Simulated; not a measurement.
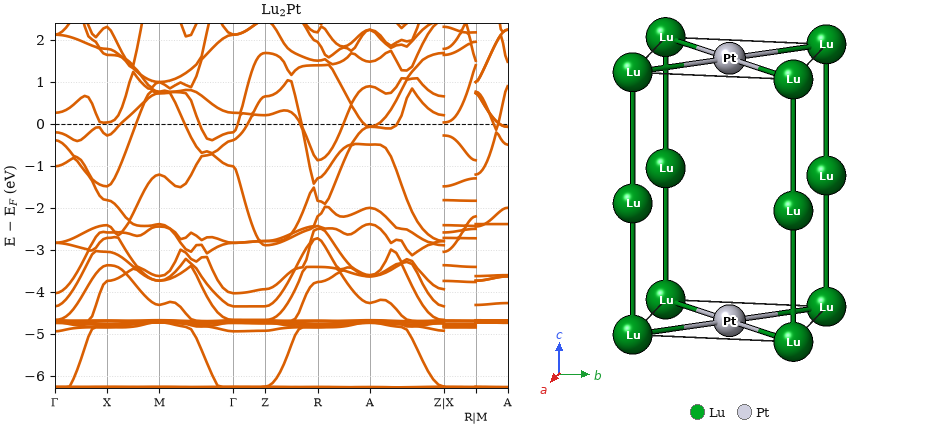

Band structure, beside the structure. Energies are counted from the Fermi level.

The material is Lu2Pt, space group P4/mmm (No. 123), 3 atoms in the cell.

DFT PBE, scalar-relativistic, plane waves, PAW, no spin polarisation, 12×12×8 k mesh, 420 eV cutoff, Gaussian smearing of 0.1 eV.

Q: Does this material conduct, going by its bands?

A: A metal: bands cross the Fermi level along this path.

Q: Which levels at Γ lie nearest to the Fermi level?

A: At Γ the nearest levels lie 0.20 eV below and 0.26 eV above the Fermi level.

The structure is an invented one, so it need not be a known or stable phase. The starting guess was a poor one. Spin-orbit coupling is left out, which matters for Pt and Lu.

The PBE single point behind this (3 atoms in its input) took 2.9 min (wall time) on one thread of Intel Xeon at 2.5 GHz (Skylake/Cascade Lake), with a peak memory of 0.79 GiB. The host was shared with other jobs. The program was a development build.
